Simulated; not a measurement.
# Stack of 2H-MoSeTe under VSi2P4, upper layer turned by 180° in a perpendicular field, part 3 of 4

Wanted: the out-of-plane response of the stack of 2H-MoSeTe under VSi2P4, upper layer turned by 180°. A positive field points along +c.

Plane-wave DFT, PBE+U-D3(BJ), built-in PAW.

So far. Step 3 (Single point, field 0): The work function of the upper face is 5.40 eV. Step 4 (Single point, field 0.05 V/Å): The dipole is 0.00380 e·Å, 0.0510 e·Å from its value without field, and the gap 0.045 eV.

### Step 5. Atoms held, field -0.05 V/Å

input.yaml

```yaml
crystal:
  lattice:
    - [3.4416427914, 0.0, 0.0]
    - [-1.7208213957, 2.9805500881, 0.0]
    - [0.0, 0.0, 34.2884162512]
  atoms:
    - { symbol: Te, position: [0.3333333333, 0.6666666667, 0.2624793147] }
    - { symbol: Mo, position: [0.0, 0.0, 0.316529682] }
    - { symbol: Se, position: [0.3333333333, 0.6666666667, 0.3632655175] }
    - { symbol: P, position: [0.3333333333, 0.6666666667, 0.4675303401] }
    - { symbol: Si, position: [0.0, 0.0, 0.4976943996], spin: 0.01 }
    - { symbol: P, position: [0.0, 0.0, 0.5628727089], spin: -0.08 }
    - { symbol: V, position: [0.3333333333, 0.6666666667, 0.6024774638], spin: 1.03 }
    - { symbol: P, position: [0.0, 0.0, 0.642112476], spin: -0.09 }
    - { symbol: Si, position: [0.0, 0.0, 0.7073395618], spin: 0.01 }
    - { symbol: P, position: [0.3333333333, 0.6666666667, 0.7375206853] }
magnetization:
  spin_polarized: true
kpoints:
  mp_grid: { grid: [18, 18, 1] }
  band_path:
    path: [[0, 0, 0], [0.5, 0, 0], [0.33333333, 0.33333333, 0], [0, 0, 0]]
    npoints: 16
hamiltonian:
  xc: pbe
  dispersion: d3bj
  hubbard: { sites: [{ species: V, l: d, u_eff: 3.0 }] }
scf:
  occupations: { method: fermi_dirac, width: 0.02585 }
  convergence: { dr2_threshold: 1.0e-10 }
efield:
  axis: 3
  dipole_correction: true
  ramp_position: 0.97
  ramp_width: 0.06
  amplitude: -0.05
output:
  write_potential: true
  write_density: true
  volumetric_format: npy
```

The run is started by

```bash
$ dft run input.yaml --threads 4 --pin off --max-ram 12288MiB --backend cpu --events-out ev --progress --plain --runs-dir out
```

Numbers of over 12 decimals in the logs are rounded to 6 here.

What it wrote:

```text
[...]
Crystal: 10 atoms, lattice volume = 351.730 Å³
Basis set: ecut = 420 eV, 6835 PW (Γ)
Bands: 55, of which v1, the nominal top of the filled ones, is band 44 counted from 1 (43 counted from 0)
Symmetry: 6 space group operations
k-points: 37 of 324 (time reversal used)
[...]
Starting moments: Σ|m| = 1.22 μB on 5 of 10 sites
[...]
k-point 1 ↑: bands = [... 40 lower, 2.1699, 2.2877, 2.3026, 2.9664, 5.4102, 5.5173, 5.5686, 5.6560, ... 7 higher]
  k-point 2 ↑: bands = [... 40 lower, 2.1194, 2.1397, 2.2578, 2.8954, 5.1187, 5.2493, 5.3291, 5.5182, ... 7 higher]
  k-point 36 ↓: bands = [... 40 lower, 1.5464, 2.1532, 2.7717, 4.0201, 4.2524, 4.6803, 5.0111, 5.0962, ... 7 higher]
Occupation matrices written to <dir>
[key lines of the parts left out:]
SCF converged after 40 iterations
Magnetization: 1.0017 μB (44.0008 up, 42.9992 down)
Free energy (F): -24615.694505 eV
Fermi energy:    2.994667 eV
Dipole field:    D = -0.050657 V/Å  (p = -0.098466 e·Å, saw-weighted, corrected)
```

It took 2.8 min on 4 threads of Arm Neoverse V1, shared host; peak memory 2.2 GiB; 11 min of CPU time.

The dipole is -0.0985 e·Å, -0.0513 e·Å from its value without field.

### Step 6. Single point, field 0.1 V/Å

input.yaml, as its differences from that of step 5:

```diff
@@ -33,5 +33,5 @@
   dipole_correction: true
-  ramp_position: 0.97
-  ramp_width: 0.06
-  amplitude: -0.05
+  ramp_position: 0.9641
+  ramp_width: 0.0627
+  amplitude: 0.1
 output:
```

What it wrote:

```text
[...]
Crystal: 10 atoms, lattice volume = 351.730 Å³
Basis set: ecut = 420 eV, 6835 PW (Γ)
Bands: 55, of which v1, the nominal top of the filled ones, is band 44 counted from 1 (43 counted from 0)
Symmetry: 6 space group operations
k-points: 37 of 324 (time reversal used)
[...]
Starting moments: Σ|m| = 1.22 μB on 5 of 10 sites
[...]
k-point 1 ↑: bands = [... 40 lower, 2.2001, 2.3315, 2.3459, 2.9314, 5.3630, 5.5164, 5.5496, 5.6960, ... 7 higher]
  k-point 2 ↑: bands = [... 40 lower, 2.1410, 2.1795, 2.3002, 2.8603, 5.0872, 5.2881, 5.3395, 5.4551, ... 7 higher]
  k-point 36 ↓: bands = [... 40 lower, 1.5852, 2.1944, 2.7114, 3.9632, 4.2752, 4.7071, 4.9664, 5.1295, ... 7 higher]
Occupation matrices written to <dir>
[key lines of the parts left out:]
SCF converged after 37 iterations
Magnetization: 1.0006 μB (44.0003 up, 42.9997 down)
Free energy (F): -24615.691237 eV
Fermi energy:    2.993746 eV
Dipole field:    D = 0.028017 V/Å  (p = 0.054459 e·Å, saw-weighted, corrected)
```

Elapsed: 2.7 min, on 4 threads; peak memory 2.2 GiB; 11 min of CPU time.

The dipole is 0.0545 e·Å, 0.102 e·Å from its value without field, and the gap 0.074 eV.

### Step 7. Atoms held, field 0.2 V/Å

input.yaml, as its differences from that of step 6:

```diff
@@ -35,3 +35,3 @@
   ramp_width: 0.0627
-  amplitude: 0.1
+  amplitude: 0.2
 output:
```

What it wrote:

```text
[...]
Crystal: 10 atoms, lattice volume = 351.730 Å³
Basis set: ecut = 420 eV, 6835 PW (Γ)
Bands: 55, of which v1, the nominal top of the filled ones, is band 44 counted from 1 (43 counted from 0)
Symmetry: 6 space group operations
k-points: 37 of 324 (time reversal used)
[...]
Starting moments: Σ|m| = 1.22 μB on 5 of 10 sites
[...]
k-point 1 ↑: bands = [... 40 lower, 2.2310, 2.3753, 2.3890, 2.8996, 5.3117, 5.4628, 5.5830, 5.7354, ... 7 higher]
  k-point 2 ↑: bands = [... 40 lower, 2.1630, 2.2199, 2.3417, 2.8284, 5.0459, 5.3051, 5.3582, 5.4159, ... 7 higher]
  k-point 36 ↓: bands = [... 40 lower, 1.6185, 2.2335, 2.6522, 3.9055, 4.3067, 4.7251, 4.9298, 5.1648, ... 7 higher]
Occupation matrices written to <dir>
[key lines of the parts left out:]
SCF converged after 34 iterations
Magnetization: 1.0004 μB (44.0002 up, 42.9998 down)
Free energy (F): -24615.701704 eV
Fermi energy:    2.997577 eV
Dipole field:    D = 0.079550 V/Å  (p = 0.154628 e·Å, saw-weighted, corrected)
```

Run time: 2.5 min. Hardware: 4 threads; peak memory 2.2 GiB.

The dipole is 0.155 e·Å, 0.202 e·Å from its value without field, and the gap 0.146 eV.

### Step 8. Single point, field 0.3 V/Å

input.yaml, as its differences from that of step 7:

```diff
@@ -33,6 +33,8 @@
   dipole_correction: true
-  ramp_position: 0.9641
-  ramp_width: 0.0627
-  amplitude: 0.2
+  ramp_position: 0.962
+  ramp_width: 0.0669
+  amplitude: 0.3
 output:
+  dos: { projected: true, e_range: [-6, 5] }
+  bader: true
   write_potential: true
@@ -40 +42,2 @@
   volumetric_format: npy
+  elf: true
```

What it wrote:

```text
[...]
Crystal: 10 atoms, lattice volume = 351.730 Å³
Basis set: ecut = 420 eV, 6835 PW (Γ)
Bands: 55, of which v1, the nominal top of the filled ones, is band 44 counted from 1 (43 counted from 0)
Symmetry: 6 space group operations
k-points: 37 of 324 (time reversal used)
[...]
Starting moments: Σ|m| = 1.22 μB on 5 of 10 sites
[...]
2     Se     -0.5048     0.0005    -0.0001
     3      P     -1.4328     0.0177    -0.0078
     4     Si      1.9296     0.0249     0.0060
     5      P     -1.1312     0.0083    -0.0735
     6      V      1.2562     0.0023     1.1551
     7      P     -1.1302     0.0083    -0.0763
     8     Si      1.9271     0.0258     0.0068
     9      P     -1.4091     0.0186    -0.0090
  estimated error of the sums over rays = 7.9e-4 e
[key lines of the parts left out:]
SCF converged after 36 iterations
Magnetization: 1.0006 μB (44.0003 up, 42.9997 down)
Free energy (F): -24615.722123 eV
Fermi energy:    3.019491 eV
Dipole field:    D = 0.130473 V/Å  (p = 0.253611 e·Å, saw-weighted, corrected)
```

The job ended after 3.1 min (4 threads; peak memory 2.2 GiB; 12 min of CPU time).

The dipole is 0.254 e·Å, 0.301 e·Å from its value without field, and the gap 0.178 eV.

### Step 9. Response, atoms held

This step: plane-wave DFT, PBE+U-D3(BJ), built-in PAW; response to a field along the normal, atoms held.

The dipoles give the slope, and the difference of two potentials shows where the field is screened.

Numbers from this step:

| Property | Result |
| --- | --- |
| equivalent conductor thickness p/(ε₀AE) | 17.99 Å |
| distance between the outer atoms | 16.29 Å |

Table of dipole of the cell by applied field:

| applied field (V/Å) | dipole of the cell (e·Å) |
| --- | --- |
| -0.050 | -0.0985 |
| 0.000 | -0.0472 |
| 0.050 | 0.00380 |
| 0.100 | 0.0545 |
| 0.200 | 0.155 |
| 0.300 | 0.254 |

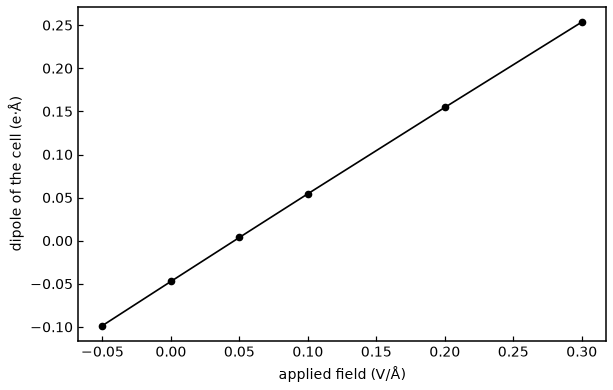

Dipole of the cell, plotted against applied field.

The total moment stays at 1.00 μB for applied field from -0.05 to 0.3 V/Å.

Local field over the applied field, running mean. From the potentials at -0.05 and 0.05 V/Å; running mean over 2.5 Å. Local field over applied field against z:

| z (Å) | local field over applied field |
| --- | --- |
| 6 | 0.934 |
| 8 | 0.369 |
| 10 | 0.0320 |
| 12 | 0.0426 |
| 14 | 0.159 |
| 16 | 0.0404 |
| 18 | 0.0237 |
| 20 | 0.0148 |
| 22 | 0.0620 |
| 24 | 0.0739 |
| 26 | 0.332 |
| 28 | 0.931 |
| 30 | 0.999 |

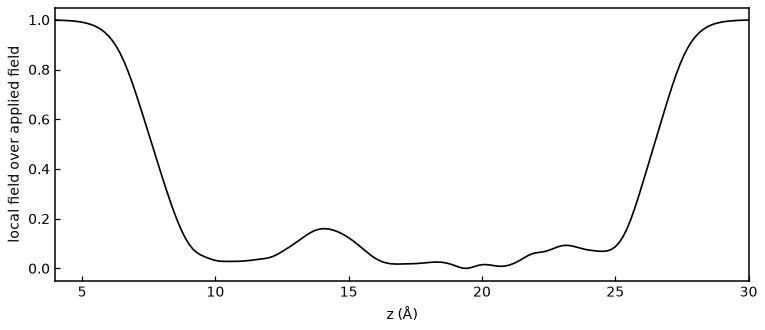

Local field over applied field against z.

The induced electron density oscillates, so the rows of the table below give means over windows of 2 Å about each position, cut where the curve ends. Its maxima inside the range that stand out by 2 % of the span (Å: e/Å³ per V/Å): 7.7: 0.00345, 10.9: 8.6e-4, 11.7: 4.3e-4, 15.1: 0.00117, 16.4: 2.5e-4, 18.1: 2.0e-4, 20.1: 6.6e-4, 21.1: 0.00161, 22.7: -1.0e-4, 24.1: 0.00158, 25.4: -4.9e-4. Its minima: 10.4: -6.5e-4, 11.3: -5.9e-4, 13.4: -8.6e-4, 16.0: 2.8e-5, 17.3: -4.7e-4, 18.9: -7.6e-5, 20.6: -0.00244, 22.1: -0.00114, 23.3: -5.2e-4, 25.0: -8.9e-4, 26.3: -0.00366.

Electrons, planar mean, per unit field. The induced electron density by z; means over each step:

| z (Å) | induced electron density (e/Å³ per V/Å) |
| --- | --- |
| 6 | 5.3e-4 |
| 8 | 0.00207 |
| 10 | 9.3e-5 |
| 12 | -1.8e-4 |
| 14 | -1.4e-4 |
| 16 | 3.8e-4 |
| 18 | -7.5e-5 |
| 20 | -2.4e-4 |
| 22 | 6.8e-6 |
| 24 | 2.4e-4 |
| 26 | -0.00213 |
| 28 | -5.7e-4 |
| 30 | -1.5e-5 |

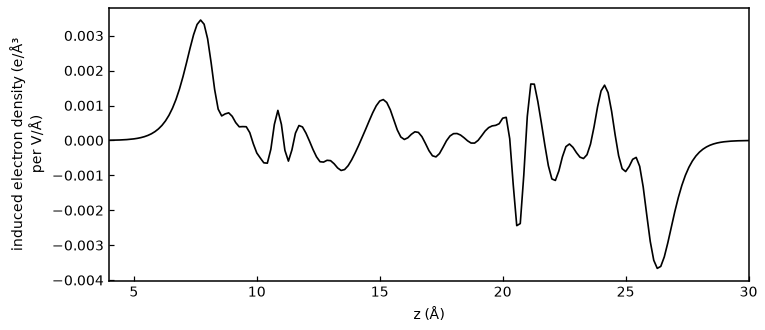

Induced electron density against z.

By hand: between -0.05 and 0.05 V/Å the dipole changes by 0.1023 e·Å, a slope of 1.023 e·Å²/V. A perfect conductor of thickness t has p = ε₀AEt, so t = 180.95 × 1.023 / 10.258 = 18.04 Å (e/ε₀ = 180.95 V·Å, A in Å²).

The induced dipole is that of a conductor 17.99 Å thick.

### Step 10. Varying the input: accuracy = "high"

This step: plane-wave DFT, PBE+U-D3(BJ), built-in PAW.

A run with a changed input: it repeats the earlier run at 0.05 V/Å with accuracy to high.

input.yaml, as its differences from that of step 8:

```diff
@@ -33,8 +33,6 @@
   dipole_correction: true
-  ramp_position: 0.962
-  ramp_width: 0.0669
-  amplitude: 0.3
+  ramp_position: 0.97
+  ramp_width: 0.06
+  amplitude: 0.05
 output:
-  dos: { projected: true, e_range: [-6, 5] }
-  bader: true
   write_potential: true
@@ -42,2 +40,2 @@
   volumetric_format: npy
-  elf: true
+accuracy: high
```

What it wrote:

```text
[...]
Crystal: 10 atoms, lattice volume = 351.730 Å³
Basis set: ecut = 420 eV, 6835 PW (Γ)
Bands: 55, of which v1, the nominal top of the filled ones, is band 44 counted from 1 (43 counted from 0)
Symmetry: 6 space group operations
k-points: 37 of 324 (time reversal used)
[...]
Starting moments: Σ|m| = 1.22 μB on 5 of 10 sites
[...]
SCF iter   1: F=—  HF=-24618.069970 eV  |F-HF|=—  |Δ(HF+E_count)|=         —  Δρ=2.63e-2 (↑2.43e-2 ↓2.63e-2)  dr2=1.09e2  dr2_m=6.90e-2  M=0.425 μB ∫|m|=1.162 μB  β_m=0.30  ethr=3.10e-3  p=0.054 e·Å  D=2.75e-2 V/Å  ΔV_dip=-0.94 eV  dr2_dipole=4.47e1  V_vac-E_F(+/−)=6.56/5.93 eV  ⟨swp⟩=9.3  Hψ=20064  notcnv=0  defer=8
[...]
SCF iter  36: F=-24615.689738 eV  HF=-24615.689738 eV  |F-HF|=6.91e-11  |Δ(HF+E_count)|=  9.46e-11  Δρ=4.58e-8 (↑4.58e-8 ↓2.48e-8)  dr2=2.91e-11  dr2_m=1.85e-12  M=1.001 μB ∫|m|=1.590 μB  ethr=1.00e-12  p=0.004 e·Å  D=1.95e-3 V/Å  ΔV_dip=-0.07 eV  dr2_dipole=1.50e-12  V_vac-E_F(+/−)=5.72/4.21 eV  ⟨swp⟩=1.1  Hψ=8268  notcnv=0
SCF 1 converged in 36 iterations: F = -24615.689738 eV  dr2 = 2.91e-11
[...]
SCF converged after 36 iterations
Magnetization: 1.0009 μB (44.0005 up, 42.9995 down)
Absolute magnetization: 1.5903 μB (∫|ρ↑−ρ↓|, with the PAW one-centre terms)
[...]
Per-site moments (μB) at R_I (Å): [(7.950593245855837e-5, 1.120834), (-0.00182255, 1.052991), (-0.000555583, 1.052991), (-0.00467896, 0.924040), (0.00625611, 0.921880), (-0.083836, 0.921880), (1.025385, 0.992782), (-0.084651, 0.922570), (0.00637373, 0.922570), (-0.00491701, 0.924151)]
Free energy (F): -24615.689738 eV
[...]
Internal energy: -24615.689076 eV  (E = F + TS)
E sigma→0 (E₀):  -24615.689407 eV
Entropy (-TS):   -0.000662 eV (-0.066 meV/atom)
Fermi energy:    2.986244 eV
Dipole field:    D = 0.001951 V/Å  (p = 0.003792 e·Å, saw-weighted, corrected)
Work function:   not extracted (applied field tilts the vacuum); planar V_es + V_field profile in the machine report
[...]
--- Band table (eV; the first three rows and the last of 74) ---
  k-point 0 ↑: bands = [... 40 lower, 2.1935, 2.3691, 2.3691, 2.9477, 5.5073, 5.5073, 5.6447, 5.6447, ... 7 higher]
  k-point 1 ↑: bands = [... 40 lower, 2.1808, 2.3069, 2.3216, 2.9373, 5.3747, 5.5292, 5.5295, 5.6730, ... 7 higher]
  k-point 2 ↑: bands = [... 40 lower, 2.1250, 2.1564, 2.2763, 2.8661, 5.0935, 5.2674, 5.3263, 5.4705, ... 7 higher]
  k-point 36 ↓: bands = [... 40 lower, 1.5635, 2.1712, 2.7273, 3.9781, 4.2574, 4.6899, 4.9757, 5.1087, ... 7 higher]
Occupation matrices written to <dir>
```

Elapsed: 2.6 min, on 4 threads; peak memory 2.2 GiB.

Numbers from this step:

```yaml
energy_at_zero_smearing: -24615.6894 eV
dipole_along_the_normal: 0.003792 e·Å
gap_along_the_path: 0.0448 eV
gap_the_smaller_of_path_and_mesh: 0.04480 eV
```

Deep bands are left out, so band numbers here count from the lowest band kept and differ from the log's. The electronic bands at the labelled points (eV, zero at the Fermi level of the run, which the smearing sets inside the gap; # counts the bands kept):

| point | up #18 | up #19 | up #20 | up #21 | down #17 | down #18 | down #19 | down #20 |
| --- | --- | --- | --- | --- | --- | --- | --- | --- |
| Γ | -0.62 | -0.62 | -0.04 | 2.52 | -0.17 | -0.17 | -0.11 | 1.77 |
| M | -0.80 | -0.77 | -0.68 | 0.62 | -0.79 | -0.68 | -0.62 | 0.48 |
| K | -0.82 | -0.64 | -0.26 | 0.01 | -1.42 | -0.81 | -0.26 | 0.99 |
| Γ | -0.62 | -0.62 | -0.04 | 2.52 | -0.17 | -0.17 | -0.11 | 1.77 |

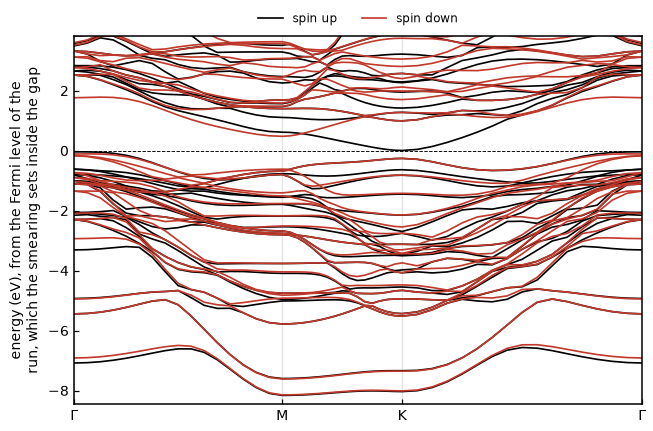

Electronic bands along the path; the two colours are the two spins.

| quantity | this run | earlier run | difference |
| --- | --- | --- | --- |
| dipole along the normal (e·Å) | 0.003792 | 0.003795 | -2.8e-6 |
| gap along the path (eV) | 0.0448 | 0.0448 | 0 |
| total moment (μB) | 1.001 | 1.001 | -2.5e-7 |

Nothing in the table moves by 0.01 in its unit (for the dipole 0.5 % and 5e-5 e·Å).

(Continued in part 4 of 4.)

[Logs are printed without paths, hosts, clocks, repeated set-up lines and the standing remarks that a program may print on its own settings, such as how far it seeks lower states.]

[Hosts, paths, dates, database ids (printed as entryN), source tags and the programs' standing remarks are cut or masked in the printed files.]

[Maps of the electrostatic potential energy from the program leave out the sawtooth potential of an applied field or a dipole correction, so their vacuum need not be flat; planar profiles and work functions include it.]
